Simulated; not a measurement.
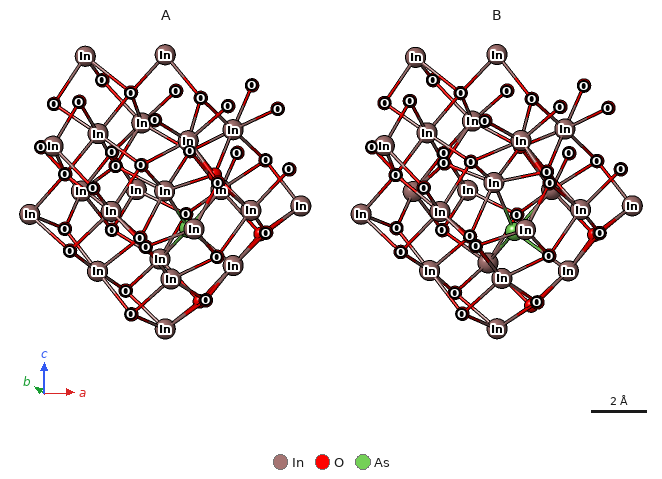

Two geometries of a defect cell of composition In32O47As (cell charge −1), drawn at one scale. One is the start of a relaxation, the other its converged end. A ball-and-stick model of the atoms within 5.8 Å of the atom that moves most (axes of the cell of the calculation (origin shifted)), seen from a free direction.

These are results of DFT, PBEsol, PAW, plane waves, not measurements. (plane-wave cutoff 420 eV; k-point mesh 1 × 1 × 1; mesh shifted by (0.25, 0.25, 0.25); no spin polarisation; atoms relaxed in a fixed cell; force threshold 0.03 eV/Å; at most 80 steps)

Q: Which one is relaxed?

A: Structure B is the relaxed one. The atom that moves furthest is an In atom (0.37 Å along [−1 −1 3]). By element the largest moves are In 0.37 Å, As 0.27 Å, O 0.19 Å. The cell doesn't change. Near-neighbour distances that change, for instance: As–In 2.179 → 2.453 Å, As–In 2.114 → 2.387 Å, As–In 2.287 → 2.556 Å, In–O 2.149 → 2.332 Å. Among the angles between lasting bonds that change: O–In–As 86.1° → 72.3°, O–In–O 139.1° → 151.0°, O–In–As 163.4° → 152.3°. After 5 geometry steps the energy has fallen by 3.939 eV per cell of the calculation. The largest force component goes from 5.8 to 0.012 eV/Å.

Limits of the set-up: the cell is charged, on a uniform background, and energies carry no finite-size correction.

Cost: the PBEsol relaxation behind this (80 atoms in its input) needed 5.9 s of wall time on one NVIDIA GB200 GPU, with 8 threads of Arm Neoverse V2. Launch command: `dft run in.yaml --threads 8 --pin off --max-ram 118750MiB --runs-dir r --events-out ev --progress --plain --backend cuda --devices 0, --max-vram 170GiB`. The host was shared, and the program was a development build.
